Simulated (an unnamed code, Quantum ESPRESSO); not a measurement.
## InP [001], zinc blende: uniaxial strain and lateral response

The c axis is held at a set length while the cell relaxes sideways. How do the lateral strain and the stress follow? The strained cell has c along the load; unstrained it is a = 4.1532 Å, b = 4.1532 Å, c = 5.8735 Å, α = 90.00°, β = 90.00°, γ = 90.00°, with 4 atoms.

Calculated with Quantum ESPRESSO 7.5, PBEsol, GBRV 1.5 ultrasoft potentials, cutoff 680 eV, Fermi–Dirac smearing 0.02 eV, k-mesh 7×7×5, no spin polarisation, no spin-orbit coupling.

Relaxed positions at 0 %:

```csv
atom,x,y,z
In,0.0000,0.0000,0.0000
In,0.5000,0.5000,0.5000
P,0.5000,0.0000,0.7500
P,0.0000,0.5000,0.2500
```

| ε_c (%) | a (Å) | c (Å) | ε_a (%) | σ (GPa, tension positive) |
| --- | --- | --- | --- | --- |
| −3 | 4.1993 | 5.6973 | 1.109 | −1.56 |
| −2 | 4.1838 | 5.7560 | 0.738 | −1.06 |
| 0 | 4.1532 | 5.8735 | 0.000 | 0.03 |
| 1 | 4.1392 | 5.9322 | −0.335 | 0.62 |
| 2 | 4.1254 | 5.9909 | −0.669 | 1.24 |
| 3 | 4.1110 | 6.0497 | −1.015 | 1.87 |

**Question.** Fit both responses and give the free strain and the stress at −1 %, a row left out above.

Least squares with y = y0 + y1 ε + y2 ε² (ε in %) gives ε_a = 0.010 + (−0.3532) ε + (0.0044) ε² and σ = 0.03 + (0.573) ε + (0.014) ε² GPa. The linear terms put the ratio of free to applied strain at −0.353 and the Young modulus at 57 GPa.

At −1 % the free strain comes out as 0.368 %. The run itself gives 0.372 %, so the estimate misses by 0.004 %; the fitted rows themselves lie up to 0.010 % off the law.

The stress comes out as −0.53 GPa. The run itself gives −0.53 GPa, so the estimate misses by 0.00 GPa, a rounding's worth.

Along a cube axis ν = C12/(C11 + C12) and Y = (C11 − C12)(C11 + 2C12)/(C11 + C12), so C11 = Y(1 − ν)/[(1 + ν)(1 − 2ν)] = 93 GPa and C12 = 51 GPa.

The positive ε² term means that the crystal stiffens in tension.

The same fit over all rows at other levels or in other programs gives the strain ratio = −0.358 with PBEsol (unnamed code) and −0.356 with PBEsol (Quantum ESPRESSO, PseudoDojo).

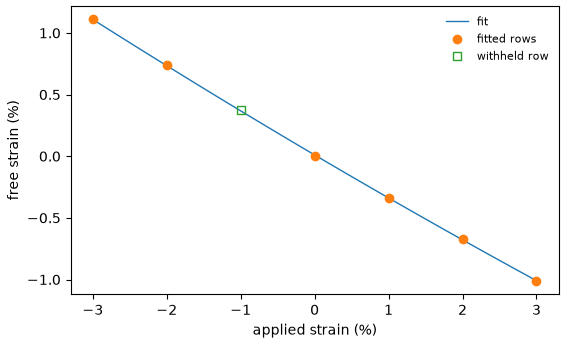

The fitted law, the rows behind it and the withheld row.

Measured cost of this study's runs, whether or not they are used above (PBEsol, InP), on shared hosts:

| program | run | atoms | k-mesh | cutoff | hardware | runs | wall time |
| --- | --- | --- | --- | --- | --- | --- | --- |
| unnamed code | cell relaxation | 2 | 8×8×8 | 600 eV | 4 threads of Arm Neoverse V1 | 1 | 4.1 s |
| unnamed code | cell relaxation and bands | 4 | 7×7×5 | 600 eV | 4 threads of Arm Neoverse V1 | 7 | 14 to 21 s each |

[Logs are printed without paths, hosts, clocks, repeated set-up lines and the standing remarks that a program may print on its own settings, such as how far it seeks lower states.]
